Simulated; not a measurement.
Molecular dynamics of CH$_{6}$ClNSi$_{2}$ (part 4 of 4)

CH$_{6}$ClNSi$_{2}$; RKS r2SCAN-D4/STO-3G. It belongs to a series of runs on one base structure; here: dynamics from the start.

Geometry of the input (Å):
```
C  -1.7238  1.4768  0.4926
N  -1.4225  0.2096  0.4878
Si -0.1777  -0.3456  -0.7015
Si 1.6100  -1.2125  0.3871
Cl 0.4345  1.2377  -1.9881
H  -2.4822  1.8415  1.2142
H  -1.2937  2.2583  -0.1742
H  -0.8522  -1.3036  -1.5603
H  2.5503  -1.7481  -0.5706
H  2.2614  -0.1941  1.1775
H  1.1613  -2.2771  1.2561
```

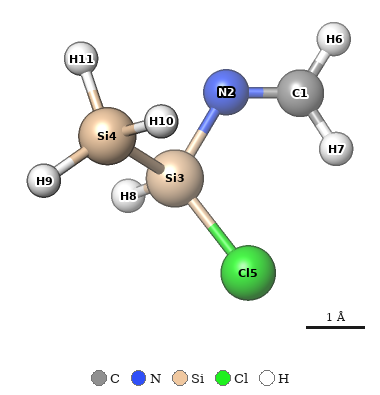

Fig. 1: The geometry at step 231 of the log (ball-and-stick view, seen at a tilt; atoms are numbered from 1 in the order of the input).

## Trajectory as extended XYZ, continued
```
11
Properties=species:S:1:pos:R:3:forces:R:3 step=116 time_fs=58.0 energy=-30549.62493 temperature=198.4
C    -1.8473    1.4011    0.4842   -0.6808   2.5838   0.0725
N    -1.5157    0.1863    0.3359    0.5806  -2.7017   0.3706
Si   -0.1916   -0.3415   -0.7635   -0.2182  -1.2974   0.9439
Si    1.6258   -1.1847    0.3396   -0.5950   1.3562  -0.4321
Cl    0.4141    1.1605   -2.0804    0.0829   0.5278  -0.6061
H    -2.6009    1.7396    1.2676    0.5869  -0.5034  -0.7510
H    -1.4399    2.2107   -0.1640   -0.1152   0.4297   0.2360
H    -0.7012   -1.5258   -1.4771   -0.1059   0.7378  -0.1355
H     2.3658   -1.6970   -0.7594    0.5678  -0.4740  -0.2879
H     2.4141   -0.1610    0.9982   -0.1138  -0.2288   0.1247
H     1.1759   -2.2244    1.2001    0.0109  -0.4301   0.4648
11
Properties=species:S:1:pos:R:3:forces:R:3 step=135 time_fs=67.5 energy=-30549.70759 temperature=260.3
C    -1.8430    1.4117    0.4314    0.0700  -1.7394   0.7201
N    -1.4759    0.1456    0.3514   -0.5700   1.6216   0.7046
Si   -0.1999   -0.3402   -0.7900   -0.0491  -0.9428   0.9170
Si    1.5859   -1.1676    0.3282    0.4527  -0.5460   0.6877
Cl    0.4014    1.1441   -2.1117    0.1726   0.6758  -0.7215
H    -2.5217    1.7288    1.2555   -0.0919  -0.2308  -0.2879
H    -1.5259    2.2274   -0.2161    0.4405   0.6542  -0.6281
H    -0.7953   -1.4511   -1.4782   -0.1539  -0.1211  -0.6092
H     2.3863   -1.8002   -0.7031    0.1372   0.2056   0.1117
H     2.3781   -0.1630    1.0553   -0.3701  -0.3974  -0.3897
H     1.2368   -2.2701    1.2585   -0.0379   0.8203  -0.5046
11
Properties=species:S:1:pos:R:3:forces:R:3 step=154 time_fs=77.0 energy=-30549.72487 temperature=329.0
C    -1.8200    1.3720    0.3939    0.4424  -0.0744   0.3419
N    -1.4475    0.1306    0.4112    0.3812  -0.1976  -0.1992
Si   -0.2048   -0.3571   -0.8035   -0.4895  -0.4240   0.0994
Si    1.5575   -1.1747    0.3455    0.9709  -0.7824  -0.6517
Cl    0.3929    1.1458   -2.1778   -0.0133   0.1302   0.1237
H    -2.4440    1.7158    1.2109   -0.9325   0.3826   0.4958
H    -1.4748    2.1571   -0.2883    0.1711   0.4301  -0.5005
H    -0.9192   -1.3175   -1.6181    0.1718  -0.2227  -0.1095
H     2.4326   -1.8621   -0.6159   -0.2151   0.5349   0.3192
H     2.2815   -0.1834    1.0793    0.2085   0.5374  -0.1262
H     1.2999   -2.1767    1.3310   -0.6956  -0.3142   0.2071
11
Properties=species:S:1:pos:R:3:forces:R:3 step=174 time_fs=87.0 energy=-30549.61409 temperature=201.9
C    -1.7796    1.3362    0.3895   -0.4548   2.3081  -1.0452
N    -1.4159    0.0967    0.4513    0.4869  -0.4392  -0.4458
Si   -0.2143   -0.3769   -0.8354   -0.0630  -0.3499  -0.3520
Si    1.5419   -1.2019    0.3706    0.2345   0.6854   0.3488
Cl    0.4035    1.1582   -2.2497   -0.2796  -0.3920   0.8459
H    -2.5310    1.7346    1.1489    0.7894  -0.2257  -0.7931
H    -1.4222    2.0749   -0.4652   -0.8219  -0.9634   1.8439
H    -0.9530   -1.2655   -1.7480    0.3559  -0.0002   0.4748
H     2.4315   -1.8816   -0.5124    0.4154  -0.1989  -0.3148
H     2.2599   -0.1047    1.0447   -0.3662  -0.4475  -0.4489
H     1.1569   -2.1381    1.4038   -0.2964   0.0232  -0.1136
11
Properties=species:S:1:pos:R:3:forces:R:3 step=193 time_fs=96.5 energy=-30549.65233 temperature=263.5
C    -1.7694    1.3296    0.3399   -1.0673  -0.2072   0.8754
N    -1.3680    0.0931    0.4228   -0.1859   0.2663  -0.4475
Si   -0.2108   -0.4015   -0.8679    1.9005   0.7450   0.2906
Si    1.5375   -1.2347    0.3876   -0.5505  -0.2721  -1.1662
Cl    0.4250    1.1508   -2.2860   -0.3424  -0.5537   0.9799
H    -2.5271    1.7071    1.0660    0.3088  -0.1338   0.0211
H    -1.5095    2.0553   -0.4279    0.4262   0.6414  -0.6920
H    -0.8481   -1.2560   -1.7833   -0.7522  -1.0378  -0.5198
H     2.4717   -1.9942   -0.4411   -0.2418   0.1918   0.2858
H     2.1917   -0.0705    0.9038    0.2542   0.0908   0.4325
H     0.9564   -2.1014    1.4039    0.2503   0.2693  -0.0598
11
Properties=species:S:1:pos:R:3:forces:R:3 step=212 time_fs=106.0 energy=-30549.70920 temperature=258.2
C    -1.8000    1.3325    0.2996    1.0559  -1.4936   0.0177
N    -1.3439    0.1029    0.3532   -0.6584   0.4939  -0.1074
Si   -0.1737   -0.4173   -0.9163    0.2428  -0.6439  -0.9876
Si    1.5214   -1.2699    0.3631   -0.2551   1.3108  -0.0370
Cl    0.4363    1.1353   -2.3039   -0.2004  -0.3757   0.6435
H    -2.4693    1.6907    1.0754   -0.6514   0.2575   0.5539
H    -1.4693    2.0529   -0.4414    0.0419   0.9605  -0.6952
H    -0.8593   -1.3725   -1.8364    0.3003   0.4873   0.7475
H     2.4942   -2.0787   -0.3118    0.1374  -0.1446  -0.2187
H     2.1538   -0.0639    0.9250   -0.1019  -0.7421  -0.0765
H     0.8602   -2.0240    1.3966    0.0889  -0.1101   0.1598
11
Properties=species:S:1:pos:R:3:forces:R:3 step=231 time_fs=115.5 energy=-30549.65863 temperature=207.4
C    -1.7626    1.3366    0.2861    0.7129   1.7854  -1.2115
N    -1.3622    0.1066    0.2655    0.2792  -0.5851   0.1611
Si   -0.1284   -0.4279   -0.9700   -0.6896   0.0276   0.6908
Si    1.4972   -1.2939    0.3206   -0.1324  -0.4883   0.9171
Cl    0.4276    1.1163   -2.2972    0.1007   0.1322  -0.1105
H    -2.4307    1.7194    1.1099    0.2333  -0.3483  -0.6466
H    -1.4083    2.1217   -0.5060   -0.7383  -0.8486   1.4080
H    -0.8365   -1.4138   -1.7263   -0.1803  -0.3507  -0.5154
H     2.5314   -2.1365   -0.2532   -0.2730   0.1346  -0.1821
H     2.0986   -0.2018    1.0026    0.5216   0.5512   0.1167
H     0.8185   -2.0059    1.4108    0.1659  -0.0100  -0.6276
11
Properties=species:S:1:pos:R:3:forces:R:3 step=251 time_fs=125.5 energy=-30549.66671 temperature=261.7
C    -1.6716    1.3500    0.2587   -1.5118   0.4937   1.0290
N    -1.3504    0.1009    0.1807    0.2537  -0.0068   0.2847
Si   -0.1023   -0.4292   -0.9839   -1.2573  -1.0613  -0.1643
Si    1.4869   -1.3117    0.3056    1.0350   0.7307   1.1560
Cl    0.4174    1.1027   -2.2839    0.4307   0.6502  -0.6764
H    -2.4563    1.6270    1.0225    0.4896  -0.1120  -0.4480
H    -1.3654    2.2209   -0.3517    0.5198  -0.0476  -0.3241
H    -0.8881   -1.4228   -1.7391    0.6074   0.2822  -0.0109
H     2.4598   -2.1727   -0.2910    0.1935  -0.1430  -0.4722
H     2.1923   -0.3010    1.1143   -0.2820  -0.2702  -0.6761
H     0.7969   -2.0712    1.2884   -0.4786  -0.5160   0.3024
11
Properties=species:S:1:pos:R:3:forces:R:3 step=270 time_fs=135.0 energy=-30549.63494 temperature=226.9
C    -1.6511    1.3808    0.2605    0.4195  -3.3075  -0.0623
N    -1.3137    0.1083    0.1324   -1.0429   1.5588   0.6719
Si   -0.0884   -0.4626   -0.9969    0.0533   0.5649  -0.4014
Si    1.5054   -1.3251    0.3156    0.0804  -1.4770   0.2998
Cl    0.4194    1.1217   -2.2794    0.5289   0.4995  -0.4320
H    -2.4535    1.5325    0.9700   -0.7094   0.8154   0.7008
H    -1.2607    2.2374   -0.2759    0.4767   0.8391  -0.6146
H    -0.7824   -1.3469   -1.8957   -0.0346  -0.5072  -0.0024
H     2.4309   -2.2042   -0.4007   -0.2642   0.3710   0.1437
H     2.2450   -0.3864    1.1111    0.0446   0.3263  -0.0203
H     0.7110   -2.1711    1.2203    0.4477   0.3169  -0.2831
11
Properties=species:S:1:pos:R:3:forces:R:3 step=289 time_fs=144.5 energy=-30549.56539 temperature=266.9
C    -1.6494    1.3722    0.2661    0.3892   2.1208  -0.3648
N    -1.3195    0.1490    0.0863   -0.9817  -1.2736   0.3428
Si   -0.0842   -0.4919   -0.9939   -0.0957   0.7303  -1.5250
Si    1.4967   -1.3787    0.3370   -0.3826  -0.0782  -0.5747
Cl    0.4345    1.1620   -2.2777    0.3736  -0.2265   0.1381
H    -2.5082    1.6546    0.9361    0.4461  -0.3354  -0.1341
H    -1.1342    2.2960   -0.2024   -0.5814  -1.1233   0.3306
H    -0.6679   -1.4193   -2.0229    0.1900   0.4978   1.1402
H     2.4101   -2.0975   -0.5054    0.2693  -0.2145   0.0689
H     2.1764   -0.3870    1.1213    0.0574   0.0784   0.2194
H     0.6744   -2.2771    1.1079    0.3157  -0.1756   0.3586
11
Properties=species:S:1:pos:R:3:forces:R:3 step=308 time_fs=154.0 energy=-30549.54966 temperature=340.6
C    -1.6395    1.3975    0.2847    0.1554   1.1424  -0.2833
N    -1.3713    0.1480    0.0696   -0.9923  -0.5745   0.1175
Si   -0.0855   -0.4971   -1.0155    0.5499   1.9385   0.7997
Si    1.4735   -1.4111    0.3567    0.1779   0.5505  -0.5669
Cl    0.4592    1.1970   -2.2650    0.1828  -0.7077   0.2687
H    -2.5197    1.7473    0.9268    0.9313  -0.8689  -0.3855
H    -1.0763    2.2884   -0.1468   -0.3188  -0.7135   0.0814
H    -0.5237   -1.5136   -1.9087   -0.7790  -0.3387  -0.4976
H     2.4760   -1.9928   -0.5257   -0.0664  -0.0062   0.4051
H     2.0653   -0.3441    1.1729   -0.2064  -0.6769  -0.0513
H     0.7529   -2.4531    1.0767    0.3655   0.2550   0.1124
11
Properties=species:S:1:pos:R:3:forces:R:3 step=328 time_fs=164.0 energy=-30549.54908 temperature=314.6
C    -1.6222    1.4186    0.2866    0.0471  -3.4001  -0.3351
N    -1.4723    0.1234    0.0871    0.7341   0.1580  -0.4289
Si   -0.0627   -0.4770   -1.0210   -1.6980   0.1010   0.8742
Si    1.4688   -1.4222    0.3704   -0.1296   0.0552   0.3701
Cl    0.4891    1.1997   -2.2315    0.2210  -0.5014   0.0634
H    -2.4200    1.7110    0.9339   -1.2046   0.5595   1.0478
H    -1.0728    2.2065   -0.1484    1.3958   1.7865  -1.0871
H    -0.6482   -1.5667   -1.8406    0.2113   0.8405   0.0432
H     2.5816   -1.9243   -0.4002    0.1520   0.0632   0.0903
H     1.8568   -0.4237    1.3378    0.3296   0.0552  -0.0943
H     0.9114   -2.5162    1.1701   -0.0589   0.2824  -0.5436
11
Properties=species:S:1:pos:R:3:forces:R:3 step=347 time_fs=173.5 energy=-30549.66664 temperature=512.6
C    -1.6206    1.3827    0.2450    0.2599  -0.5302   0.0977
N    -1.5024    0.0834    0.0895    1.0288   0.5426  -0.0105
Si   -0.0737   -0.4517   -0.9740   -1.3144  -0.0434   1.0389
Si    1.4642   -1.4222    0.4274    0.2362   0.7100   0.4546
Cl    0.5167    1.1726   -2.1905    0.3510  -0.0156  -0.0787
H    -2.3793    1.7204    0.9867    0.0365   0.2960  -0.4390
H    -0.9900    2.1641   -0.2704   -0.4678  -0.2496   0.4051
H    -0.8050   -1.3687   -1.8038    0.3080  -0.3995  -0.5857
H     2.6667   -1.8997   -0.1998    0.1266   0.1033  -0.3265
H     1.8338   -0.5023    1.5007   -0.0505  -0.0073  -0.4874
H     0.9140   -2.5387    1.1290   -0.5142  -0.4062  -0.0687
```

## Results in brief

- outcome: finished
- mean temperature over the second half: 273 K
- trajectory: 347 steps, 173.5 fs
- ensemble: nvt_langevin
- temperature in the input: 300.0 K
- time step: 0.5 fs
- potential energy (last step): −30549.6666 eV
- mean-field energy (last step): −30549.5927 eV
- largest force (length of the vector) (last step): 1.676 eV/Å
- wall time: 14 min
- peak memory: 0.11 GiB

So short a trajectory is not equilibrated. The logged temperature at the start can lie below the typed one, since it is counted over all degrees of freedom.

Hardware used: one thread of Intel Xeon at 2.7 GHz. The host was shared, and the program was a development build.
